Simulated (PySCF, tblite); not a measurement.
# C5H7BBrF: geometry, infrared bands and NMR shifts

What infrared bands and NMR shifts should C5H7BBrF (`C=C(/C=C/C)B(F)Br`) show?

Programs: tblite 0.8.0 and PySCF 2.14.0, with density-fitted response routines of our own. Each step states its level of theory. These are calculated values for one molecule in the gas phase, unless marked as measured. Atoms count from 0, in the outputs and in this text.

### Step 1. Starting geometry

15 atoms, charge 0, multiplicity 1; geometry from: force field or distance geometry start.

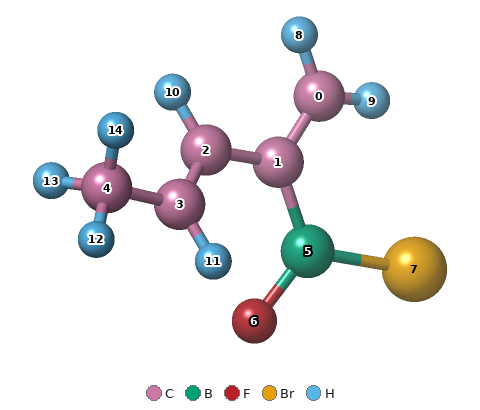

The starting geometry (carbon pink, boron teal, fluorine red, bromine amber, hydrogen blue), atoms numbered; sticks join atoms by distance.

### Step 2. Relaxing the molecule with GFN2-xTB

What the job is given:

```
{"job": {"kind": "relax", "xc": "GFN2-xTB", "basis": "xTB"}, "charge": 0, "multiplicity": 1}
C      1.907700     1.315900     0.648100
C      1.176100     0.359400     0.054500
C     -0.286800     0.488500     0.042100
C     -1.133100    -0.543300    -0.019000
C     -2.614400    -0.347800    -0.002500
B      1.911800    -0.863300    -0.641100
F      1.193900    -1.716800    -1.553600
Br     3.895600    -1.172100    -0.430400
H      1.419000     2.162900     1.119800
H      2.976300     1.290700     0.681500
H     -0.720900     1.486700     0.119900
H     -0.761100    -1.568800    -0.020200
H     -3.133300    -1.327700    -0.029300
H     -2.910100     0.242300    -0.904600
H     -2.925300     0.201400     0.912800
```

The run is started by

```
$ OMP_NUM_THREADS=1 python probes_run.py task.json out
```

The driver reads the jobs from task.json and runs them one after another.

The program printed:

```text
step      E/eV     max force
  0    -662.13584    3.364
  1    -662.39068    1.992
  2    -662.47069    3.281
  3    -662.55729    0.837
  4    -662.58883    0.436
  5    -662.60266    0.310
  6    -662.60532    0.200
  7    -662.60809    0.113
  8    -662.60870    0.079
  9    -662.60955    0.084
 10    -662.60995    0.070
 11    -662.61041    0.053
 12    -662.61090    0.070
 13    -662.61134    0.056
 14    -662.61168    0.052
 15    -662.61204    0.055
 16    -662.61254    0.079
 17    -662.61313    0.082
 18    -662.61367    0.059
 19    -662.61409    0.057
 20    -662.61451    0.078
 21    -662.61501    0.075
 22    -662.61551    0.060
 23    -662.61594    0.058
 24    -662.61637    0.072
 25    -662.61693    0.097
 26    -662.61764    0.086
 27    -662.61835    0.064
 28    -662.61891    0.053
 29    -662.61943    0.073
 30    -662.62000    0.082
 31    -662.62066    0.067
 32    -662.62138    0.070
 33    -662.62215    0.069
 34    -662.62300    0.103
 35    -662.62407    0.113
 36    -662.62548    0.112
 37    -662.62735    0.130
 38    -662.62960    0.187
 39    -662.63167    0.217
 40    -662.61461    0.672
 41    -662.63486    0.121
 42    -662.63607    0.094
 43    -662.63936    0.142
 44    -662.64049    0.098
 45    -662.64326    0.112
 46    -662.64427    0.110
 47    -662.64626    0.117
 48    -662.64803    0.177
 49    -662.64944    0.163
 50    -662.65146    0.116
 51    -662.65306    0.098
 52    -662.65459    0.080
 53    -662.65620    0.076
 54    -662.65702    0.069
 55    -662.65748    0.069
 56    -662.65788    0.057
 57    -662.65825    0.042
 58    -662.65851    0.034
 59    -662.65872    0.048
 60    -662.65892    0.031
 61    -662.65913    0.036
 62    -662.65937    0.041
 63    -662.65978    0.047
 64    -662.66044    0.064
 65    -662.66139    0.070
 66    -662.66235    0.073
 67    -662.66305    0.063
 68    -662.66356    0.056
 69    -662.66409    0.055
 70    -662.66469    0.047
 71    -662.66519    0.055
 72    -662.66562    0.055
 73    -662.66608    0.061
 74    -662.66669    0.085
 75    -662.66736    0.085
 76    -662.66798    0.064
 77    -662.66841    0.057
 78    -662.66892    0.064
 79    -662.66958    0.096
 80    -662.67044    0.098
 81    -662.67101    0.062
 82    -662.67138    0.049
 83    -662.67167    0.049
 84    -662.67206    0.061
 85    -662.67263    0.067
 86    -662.67311    0.054
 87    -662.67366    0.053
 88    -662.67409    0.044
 89    -662.67441    0.047
 90    -662.67464    0.042
 91    -662.67484    0.029
 92    -662.67497    0.033
 93    -662.67513    0.040
 94    -662.67532    0.038
 95    -662.67556    0.032
 96    -662.67576    0.043
 97    -662.67596    0.045
 98    -662.67618    0.035
 99    -662.67638    0.034
100    -662.67650    0.026
101    -662.67656    0.021
102    -662.67661    0.019
103    -662.67666    0.016
104    -662.67672    0.016
105    -662.67676    0.014
106    -662.67678    0.010
```

Along the way: (not every step is listed)

```tsv
step	energy from step 0 (eV)	largest force (eV/Å)
0	0.0000	3.3637
1	-0.2548	1.9916
2	-0.3348	3.2810
3	-0.4214	0.8367
4	-0.4530	0.4358
5	-0.4668	0.3101
6	-0.4695	0.1997
7	-0.4722	0.1131
8	-0.4729	0.0785
17	-0.4773	0.0825
26	-0.4818	0.0865
35	-0.4882	0.1126
44	-0.5046	0.0978
53	-0.5204	0.0758
62	-0.5235	0.0408
71	-0.5294	0.0551
80	-0.5346	0.0984
89	-0.5386	0.0471
98	-0.5403	0.0349
101	-0.5407	0.0212
102	-0.5408	0.0191
103	-0.5408	0.0155
104	-0.5409	0.0163
105	-0.5409	0.0145
106	-0.5409	0.0100
```

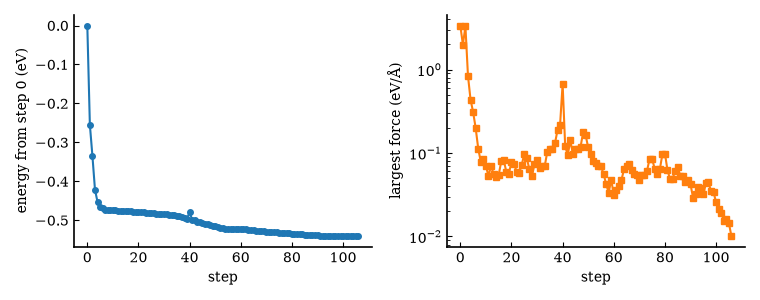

Energy and largest force along the relaxation.

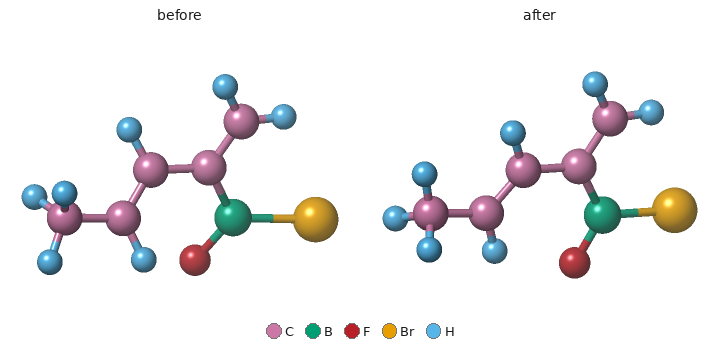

Before and after, at one scale.

Distances of close pairs at the start and the end, largest changes first:

```tsv
bond	before (Å)	after (Å)	change (Å)
B5–Br7	2.019	1.885	-0.134
B5–F6	1.441	1.318	-0.123
C4–H13	1.118	1.090	-0.028
C1–B5	1.587	1.561	-0.027
C4–H14	1.112	1.087	-0.024
C4–H12	1.109	1.090	-0.019
C3–H11	1.091	1.079	-0.011
C0–H9	1.069	1.077	+0.008
```

The next job starts from the end point, and lists it.

### Step 3. Harmonic vibrations with GFN2-xTB

What the job is given:

```
{"job": {"kind": "ir", "xc": "GFN2-xTB", "basis": "xTB"}, "charge": 0, "multiplicity": 1}
C      1.919680     1.310569     0.654939
C      1.190696     0.311223     0.120714
C     -0.265855     0.397074     0.229667
C     -1.160884    -0.475207    -0.228060
C     -2.631533    -0.310988    -0.065979
B      1.918100    -0.879914    -0.577635
F      1.290686    -1.889534    -1.147399
Br     3.796680    -0.994773    -0.678234
H      1.451487     2.147164     1.148326
H      2.996288     1.325414     0.617411
H     -0.621982     1.281312     0.746166
H     -0.856870    -1.369258    -0.750985
H     -3.040102    -1.153775     0.491637
H     -3.116875    -0.301032    -1.041744
H     -2.873931     0.609714     0.459263
```

The program printed:

```text
mode    cm-1     km/mol
  1     -21.0      0.21
  2      57.7      0.98
  3     131.4      0.35
  4     153.1      0.18
  5     169.2      0.42
  6     189.0      1.75
  7     283.3      1.92
  8     308.1     15.04
  9     310.0     20.29
 10     415.6      2.89
 11     533.7      2.24
 12     571.9     59.81
 13     579.0      5.87
 14     652.5     19.18
 15     775.4      0.69
 16     887.8    142.72
 17     909.9     19.99
 18     950.4     39.55
 19     996.2     25.30
 20    1014.0      7.46
 21    1029.2      0.06
 22    1130.6     19.78
 23    1209.7    147.43
 24    1279.2     13.85
 25    1304.3    154.22
 26    1316.4     18.76
 27    1399.9      7.56
 28    1415.7     37.25
 29    1471.3      5.41
 30    1479.7     14.45
 31    1591.8     19.09
 32    1692.5     40.60
 33    2996.3     21.03
 34    3012.4     25.79
 35    3034.5     21.90
 36    3040.6     38.12
 37    3094.1      7.76
 38    3105.7     30.81
 39    3123.4     36.26
```

Which atoms move in the most intense modes:

```tsv
cm⁻¹	km/mol	atoms
572	59.8	C1 45 %, B5 36 %
888	142.7	B5 58 %, C2 18 %
950	39.5	H8 21 %, H9 18 %, B5 13 %
1210	147.4	B5 43 %, F6 20 %, C1 17 %
1304	154.2	C1 30 %, B5 28 %, H11 17 %
1416	37.2	H9 39 %, H8 37 %, C1 14 %
1692	40.6	C3 48 %, C2 45 %
3041	38.1	H14 86 %
```

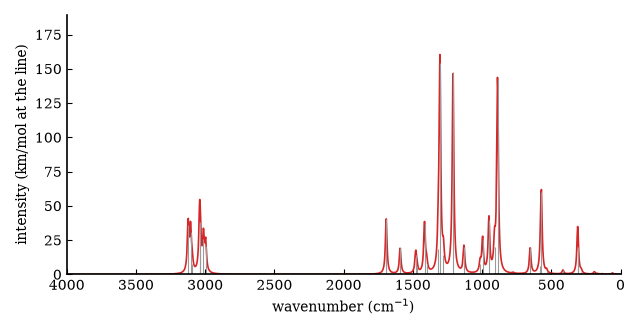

The infrared spectrum from these modes, unscaled. Lines are broadened to a width of 14 cm⁻¹ (Lorentzian).

### Step 4. NMR shieldings: PBE0/pcSseg-1

Same as in step 3 but for these lines:

```diff
@@ -1,2 +1,2 @@
-{"job": {"kind": "ir", "xc": "GFN2-xTB", "basis": "xTB"}, "charge": 0, "multiplicity": 1}
+{"job": {"kind": "nmr", "xc": "PBE0", "basis": "pcSseg-1"}, "charge": 0, "multiplicity": 1}
 C      1.919680     1.310569     0.654939
```

Level: GIAO PBE0/pcSseg-1 NMR shielding, non-relativistic, gas phase.

The program printed:

```text
coarse grid: 61016 points
cycle   1  E = -2892.6190435717  dE = -2.107e-01  |g| = 8.582e-01  |ddm| = 3.670e+00
cycle   2  E = -2892.5913017895  dE =  2.774e-02  |g| = 7.944e-01  |ddm| = 8.558e-01
cycle   3  E = -2892.6786078138  dE = -8.731e-02  |g| = 2.286e-01  |ddm| = 5.814e-01
cycle   4  E = -2892.6858816936  dE = -7.274e-03  |g| = 5.027e-02  |ddm| = 1.472e-01
cycle   5  E = -2892.6863300946  dE = -4.484e-04  |g| = 1.343e-02  |ddm| = 4.873e-02
cycle   6  E = -2892.6863703907  dE = -4.030e-05  |g| = 5.996e-03  |ddm| = 1.672e-02
cycle   7  E = -2892.6863800009  dE = -9.610e-06  |g| = 8.519e-04  |ddm| = 5.880e-03
final grid: 129536 points
cycle   8  E = -2892.6862685775  dE =  2.175e-07  |g| = 1.250e-03  |ddm| = 2.324e-03
cycle   9  E = -2892.6862676061  dE =  9.714e-07  |g| = 2.242e-03  |ddm| = 3.168e-03
cycle  10  E = -2892.6862689910  dE = -1.385e-06  |g| = 2.039e-04  |ddm| = 2.104e-03
cycle  11  E = -2892.6862690019  dE = -1.097e-08  |g| = 2.245e-05  |ddm| = 1.931e-04
cycle  12  E = -2892.6862690020  dE = -7.822e-11  |g| = 8.027e-06  |ddm| = 1.896e-05
converged SCF energy = -2892.6862690020

GIAO shielding tensors (ppm)
atom      isotropic    diamagn.    paramagn.     s11        s22        s33       span
  0 C       31.513     253.035    -221.522    -81.668     29.205    147.001    228.669
  1 C       39.439     257.173    -217.734    -61.553     12.215    167.654    229.207
  2 C       47.554     255.290    -207.736    -52.711     74.787    120.585    173.296
  3 C       46.122     257.688    -211.566    -58.463     35.990    160.837    219.300
  4 C      163.262     247.082     -83.820    150.660    153.611    185.516     34.855
  5 B       55.083     190.675    -135.592     26.642     69.029     69.578     42.937
  6 F      187.109     469.208    -282.100     28.000    130.132    403.193    375.193
  7 Br    2366.433    3124.220    -757.788   1820.305   2536.208   2742.785    922.480
  8 H       25.170      31.609      -6.439     22.344     24.667     28.500      6.157
  9 H       24.794      30.042      -5.248     21.492     22.190     30.700      9.207
 10 H       25.304      34.887      -9.583     23.129     23.202     29.583      6.454
 11 H       24.819      34.073      -9.255     20.802     22.833     30.821     10.019
 12 H       29.606      27.946       1.660     25.767     27.593     35.457      9.690
 13 H       29.607      27.927       1.681     25.764     27.600     35.458      9.694
 14 H       29.980      29.797       0.183     26.299     29.298     34.343      8.044
```

Wall time 38 s (1 thread of Arm Neoverse V2, shared host); peak memory 1 GiB.

Shifts follow as δ = σ(reference) − σ, with reference shieldings (ppm) from runs at the same level and on the same kind of geometry: 1H TMS 31.72, 13C TMS 186.9, 19F CFCl3 170.9, 11B BF3·OEt2 100.1, 79Br HBr 2622. The references are single molecules in the gas phase, so shifts against H2O, NH3, PH3, H3PO4 or CFCl3 are not on the usual liquid scales and can be off by tens of ppm. Atoms listed in one row are averaged.

```tsv
atoms	environment	σ (ppm)	δ (ppm)	δ scaled to CDCl3
C0	terminal =CH2 carbon	31.5	155.4	149.8
C1	fully substituted alkene carbon	39.4	147.5	142.0
C3	alkene CH	46.1	140.8	135.5
C2	alkene CH	47.6	139.4	134.1
C4	allylic methyl carbon	163.3	23.7	21.2
H9	hydrogen on a terminal =CH2 carbon	24.79	6.92	6.63
H11	hydrogen on an alkene CH	24.82	6.90	6.61
H8	hydrogen on a terminal =CH2 carbon	25.17	6.55	6.28
H10	hydrogen on an alkene CH	25.30	6.41	6.15
H12, H13, H14	hydrogen on an allylic methyl carbon	29.73	1.99	1.98
B5	boron bonded to C, Br, F	55.1	45.0	–
F6	fluorine bonded to B	187.1	-16.2	–
Br7	bromine bonded to B	2366	256	–
```

The scaled column applies a straight-line fit of computed shieldings to shifts measured in CDCl3, with any fitted terms for Cl, Br or S neighbours, and one for carbons that bear F (root-mean-square error 0.16 ppm for H, 1.9 ppm for C).

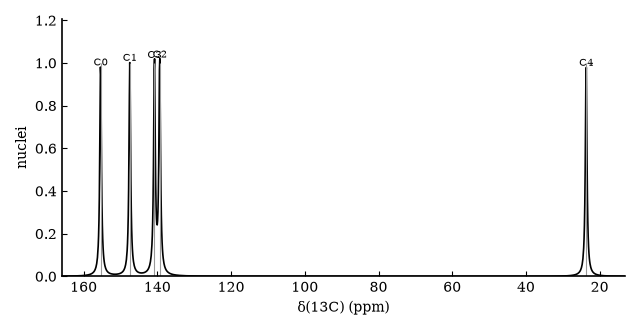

13C lines at the computed shifts, without couplings. Lines are broadened to a width of 0.53 ppm (Lorentzian).

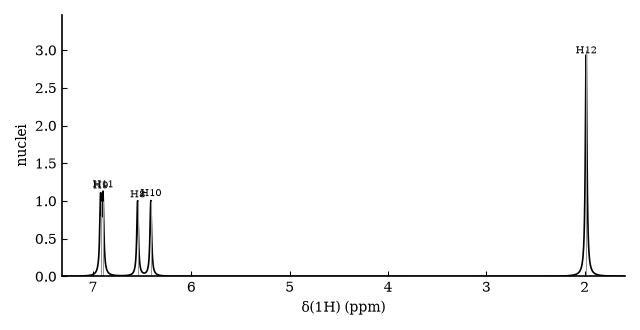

1H lines at the computed shifts, without couplings. Lines are broadened to a width of 0.02 ppm (Lorentzian).

Charges from the same density, by scheme (e):

```tsv
atoms	Mulliken	IAO	Hirshfeld	ESP fit
C0	-0.07	-0.25	-0.07	-0.41
C1	-0.43	-0.15	-0.09	0.12
C2	-0.07	-0.16	-0.06	-0.39
C3	-0.25	-0.13	-0.03	0.12
C4	-0.20	-0.42	-0.11	-0.52
B5	0.73	0.37	0.22	0.29
F6	-0.27	-0.29	-0.11	-0.20
Br7	-0.26	-0.03	-0.05	-0.11
```

IAO charges:

C0 -0.25; C1 -0.15; C2 -0.16; C3 -0.13; C4 -0.42; B5 0.37; F6 -0.29; Br7 -0.03; H8 0.15; H9 0.16; H10 0.13; H11 0.15; H12 0.15; H13 0.15; H14 0.14

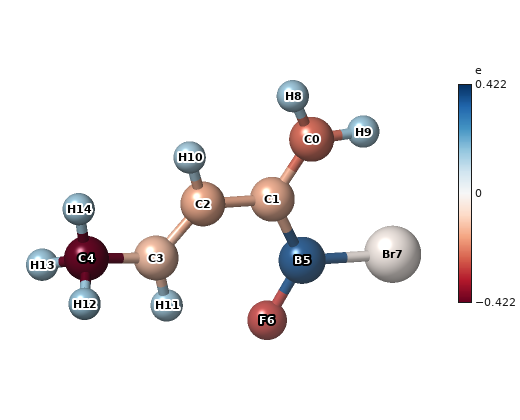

IAO charges, as colours on the atoms.

Mayer bond orders: C0–C1 1.86, C1–C2 1.09, C2–C3 1.83, C3–C4 1.07, C1–B5 0.95, B5–F6 1.12, B5–Br7 1.05.

Orbitals, density, ELF and potential are computed afterwards from the orbital file.

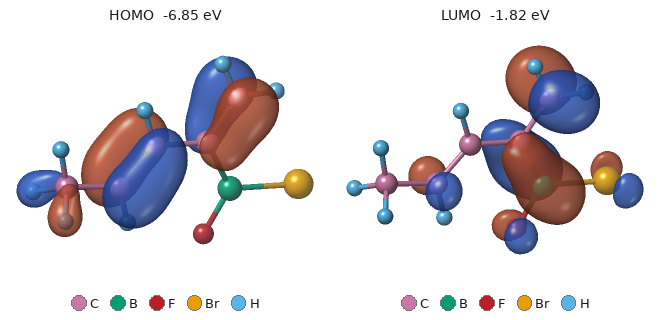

Frontier orbitals at PBE0/pcSseg-1; each surface holds 70 % of the orbital's density, blue and red mark the sign.

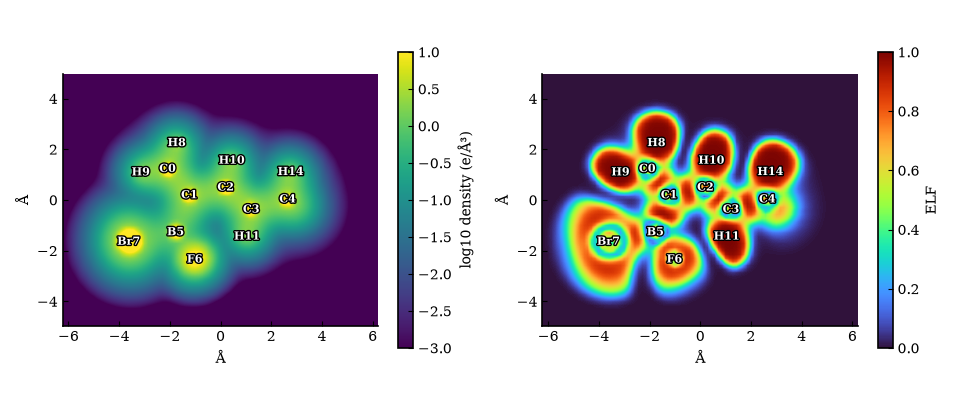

Density (left) and ELF (right) in a plane through or near 13 of the atoms.

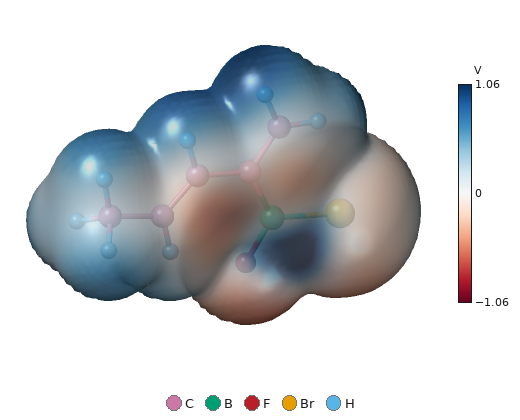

Electrostatic potential on the surface of density 0.002 e/bohr³; red is low, blue high. It runs from -0.65 V near F6 to 1.06 V near B5.

### Step 5. What came out

```
                                                              quantity                                 value
                             strongest single infrared mode (GFN2-xTB)                 1304 cm⁻¹, 154 km/mol
                                          zero-point energy (GFN2-xTB)                         68.1 kcal/mol
                                13C shifts against TMS (PBE0/pcSseg-1)  155.4, 147.5, 140.8, 139.4, 23.7 ppm
1H shifts against TMS (PBE0/pcSseg-1, means over atoms taken as alike)      6.92, 6.90, 6.55, 6.41, 1.99 ppm
                           11B shifts against BF3·OEt2 (PBE0/pcSseg-1)                              45.0 ppm
                              19F shifts against CFCl3 (PBE0/pcSseg-1)                             -16.2 ppm
                               79Br shifts against HBr (PBE0/pcSseg-1)                               256 ppm
                                 surface potential, least and greatest                    -0.65 V and 1.06 V
```

What this shows: Over 106 steps the energy fell by 0.541 eV; of the close pairs, B5–Br7 changed most, 2.019 to 1.885 Å. The lowest mode is imaginary (21i cm⁻¹), so the xTB geometry is not a minimum. The strongest single mode, at 1304 cm⁻¹, is carried by C1, B5, H11. GFN2-xTB is a fitted tight-binding method: band positions and strengths are rough. Its intensities can rank the bands wrongly. The most deshielded carbon is C0 (terminal =CH2 carbon), at 155.4 ppm: the olefinic region. At PBE0/pcSseg-1: The widest tensor belongs to Br7: span 922 ppm, with a paramagnetic part of -758 ppm. At PBE0/pcSseg-1, counted by nearest atom on the grid, the HOMO lies on C3 27 %; C0, C2 about 20 % each, the LUMO on B5 29 %; C0 26 %. Spin-orbit coupling is left out, which matters for shieldings and couplings at and beside the heavy atoms.
